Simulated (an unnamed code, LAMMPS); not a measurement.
liquid (Na,Cs)(F,Cl) at 1200 K: Lowdin charge (valence less population).

Level of theory: Kohn-Sham DFT, RPBE, PAW (set soft_2), plane waves, in the unnamed code. Run with cutoff 420 eV, 1×1×1 k-mesh, fixed occupations. One k-point samples the zone, so gaps and level spacings can miss the band edges. The program's warnings: xc potential rough in thin density. The mean temperature of 598 K lies well off the 300 K of the input, so the thermostat hasn't yet brought the run to equilibrium. No spin–orbit coupling is included, so levels derived from the heavy atoms are approximate.

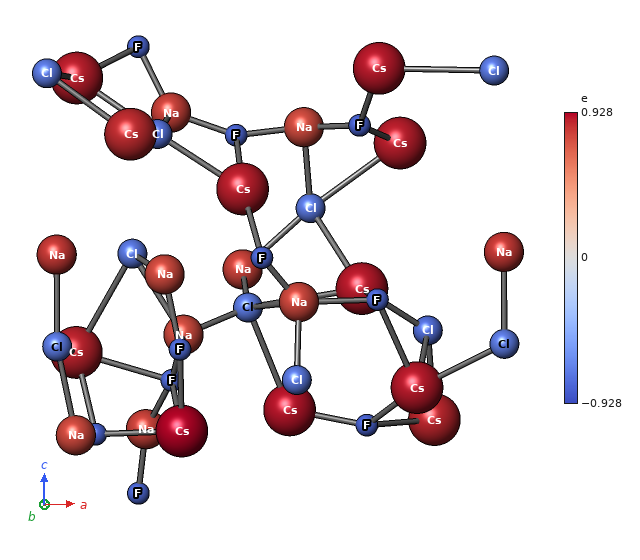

Atoms coloured by Lowdin charge (valence less population). Drawn is a slice 7 Å thick, seen along the normal of the ac plane.

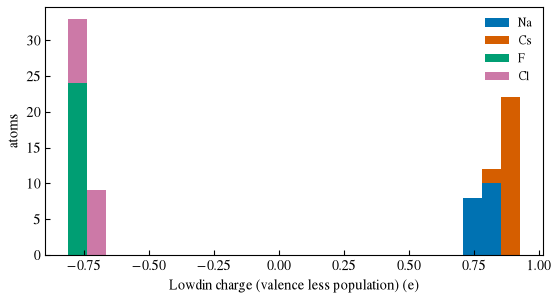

Lowdin charge (valence less population) as a stacked histogram.

**Question.** Describe the result.

Of the Lowdin charge (valence less population) by atom, the largest in size is 0.928 e, on Cs19; means by element: Na 0.786, Cs 0.887, F -0.795, Cl -0.736. Electrons move towards the most electronegative element, F, which turns negative.

These charges lack the spilled electrons, 0.037 e an atom on average. Lowdin charge (valence less population) by element, in e:

| element | atoms | mean | spread (r.m.s.) | least | largest |
| --- | --- | --- | --- | --- | --- |
| Na | 18 | 0.786 | 0.022 | 0.755 | 0.836 |
| Cs | 24 | 0.887 | 0.018 | 0.849 | 0.928 |
| F | 24 | -0.795 | 0.008 | -0.810 | -0.780 |
| Cl | 18 | -0.736 | 0.018 | -0.771 | -0.709 |

The atoms farthest from the mean of their element:

| atom | x, y, z (Å) | Lowdin charge (valence less population) (e) |
| --- | --- | --- |
| Na16 | 11.69, 3.13, 8.12 | 0.836 |
| Cs19 | 4.28, 5.55, 2.32 | 0.928 |
| Cs23 | 12.32, 12.31, 7.16 | 0.849 |
| Cl70 | 8.85, 3.84, 12.24 | -0.771 |
| Cs22 | 2.51, 4.05, 12.12 | 0.853 |
| Na8 | 12.96, 2.95, 12.37 | 0.818 |
| Cs40 | 6.61, 12.54, 12.41 | 0.918 |
| Na4 | 8.53, 9.55, 11.83 | 0.755 |

Wall times in the study that this comes from, which may hold more runs than are used here (Cs4Na3Cl3F4, 84 atoms), on shared hosts:

| program | run | level | k-mesh | cutoff | hardware | wall time |
| --- | --- | --- | --- | --- | --- | --- |
| unnamed code | dynamics of 68 steps | RPBE | 1×1×1 | 420 eV | 4 threads of Arm Neoverse V2 | 17 min |
| unnamed code | SCF and DOS | RPBE | 1×1×1 | 420 eV | 4 threads of Arm Neoverse V2 | 52 s |

[Hosts, paths, dates, database ids (printed as entryN), source tags and the programs' standing remarks are cut or masked in the printed files.]
